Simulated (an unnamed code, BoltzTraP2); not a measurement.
System: CsTlCl2 (invented, alpha-NaFeO2 type), space group R-3m.

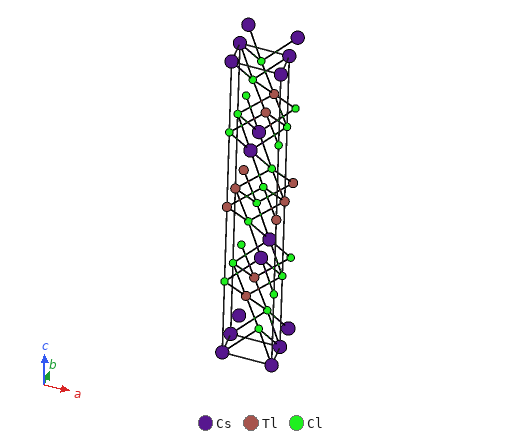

The structure (caesium purple, thallium brown, chlorine green). Bonds to atoms that aren't drawn are left out. 1×2×1 conventional cells are drawn. Some periodic images of atoms are drawn too.

```
Cs Tl Cl
1.0
     2.40480    1.38841    7.83258
    -2.40480    1.38841    7.83258
     0.00000   -2.77683    7.83258
Cs Tl Cl
1 1 2
Direct
  0.00000 0.00000 0.00000
  0.50000 0.50000 0.50000
  0.24357 0.24357 0.24357
  0.75643 0.75643 0.75643
```

Method: DFT PBE, scalar-relativistic, plane waves, PAW (unnamed code). Settings: cutoff 420 eV, 6×6×6 k-mesh, Gaussian occupations, smearing width 0.01 eV, band mesh 18×18×18. Semilocal functionals usually give gaps that are too small, and light masses that are too light along with them. Spin–orbit coupling is left out, which can shift and split bands of the heavier elements. The structure was built on a prototype and is not known to exist; its stability against other structures was not tested.

**Question.** Predict the electronic bands.

The 36 valence electrons fill 18 bands exactly, which allows a gap. The path shows an indirect gap of 3.61 eV (valence top between T and H2, conduction bottom at T). The least direct gap is 3.77 eV.

The electronic bands at the labelled points (eV, zero at the Fermi level of the run; v1 is the highest filled band, c1 the lowest empty one):

```
     point     v4     v3     v2     v1    c1    c2    c3    c4
         Γ  -2.64  -2.64  -2.57  -2.36  2.35  3.76  4.12  4.12
         T  -2.79  -2.58  -2.58  -1.96  1.81  3.87  3.87  3.96
        H2  -3.09  -2.61  -2.56  -1.83  3.12  3.21  3.55  4.62
jump to H0  -3.09  -2.61  -2.56  -1.83  3.12  3.21  3.55  4.62
         L  -3.02  -2.54  -2.51  -1.81  2.39  3.31  4.09  4.52
         Γ  -2.64  -2.64  -2.57  -2.36  2.35  3.76  4.12  4.12
        S0  -3.02  -2.68  -2.54  -1.84  3.15  3.22  3.50  4.68
jump to S2  -3.02  -2.68  -2.54  -1.84  3.15  3.22  3.50  4.68
         F  -2.78  -2.74  -2.72  -2.07  2.60  3.59  3.66  4.15
         Γ  -2.64  -2.64  -2.57  -2.36  2.35  3.76  4.12  4.12
```

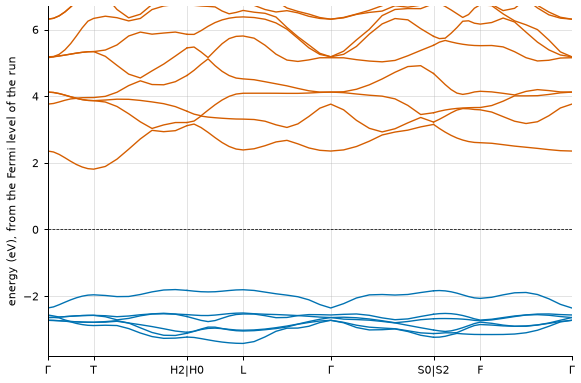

Electronic bands along the path; lines of filled and empty bands in two colours.

Measured cost of this study's runs, whether or not they are used above (CsTlCl2, 4 atoms), all on 2 threads of Arm Neoverse V2, shared host:

| program | run | level | k-mesh | cutoff | dense mesh | runs | wall time |
| --- | --- | --- | --- | --- | --- | --- | --- |
| unnamed code | SCF | PBE | 6×6×6 | 420 eV | – | 2 | 2.7 to 3.3 s each |
| unnamed code | cell relaxation | PBE | 6×6×6 | 420 eV | – | 2 | 14 s each |
| unnamed code | cell relaxation (altered settings) | PBE | 6×6×6 | 420 eV | – | 1 | 12 s |
| unnamed code | SCF, dense-mesh levels and bands, from a saved state | PBE | 6×6×6 | 420 eV | 18×18×18 | 1 | 47 s |
| unnamed code | SCF and states at listed k-points, from a saved state | PBE | 6×6×6 | 420 eV | – | 3 | 4.5 to 18 s each |
| BoltzTraP2 | BoltzTraP2 interpolation and integration | PBE | – | – | 18×18×18 | 1 | 7.1 s |
| unnamed code | relaxation of atoms and states at listed k-points | PBE | 6×6×6 | 420 eV | – | 6 | 7.2 to 14 s each |
| unnamed code | SCF (altered settings) | PBE | 6×6×6 | 420 eV | – | 1 | 5 s |
| unnamed code | DFPT phonons | PBE | 6×6×6 | 420 eV | – | 1 | 3.7 min |
| unnamed code | SCF | r2SCAN | 6×6×6 | 500 eV | – | 1 | 8.1 s |
| unnamed code | SCF, dense-mesh levels and bands, from a saved state | r2SCAN | 6×6×6 | 500 eV | 12×12×12 | 1 | 34 s |
| unnamed code | SCF and states at listed k-points, from a saved state | r2SCAN | 6×6×6 | 500 eV | – | 3 | 9 to 33 s each |
| BoltzTraP2 | BoltzTraP2 interpolation and integration | r2SCAN | – | – | 12×12×12 | 1 | 3.5 s |

[Launcher and loader lines and one remark on files are left out of these logs.]

[Logs are printed without paths, hosts, clocks, repeated set-up lines and the standing remarks that a program may print on its own settings, such as how far it seeks lower states.]

[Hosts, paths, dates, database ids (printed as entryN), source tags and the programs' standing remarks are cut or masked in the printed files.]
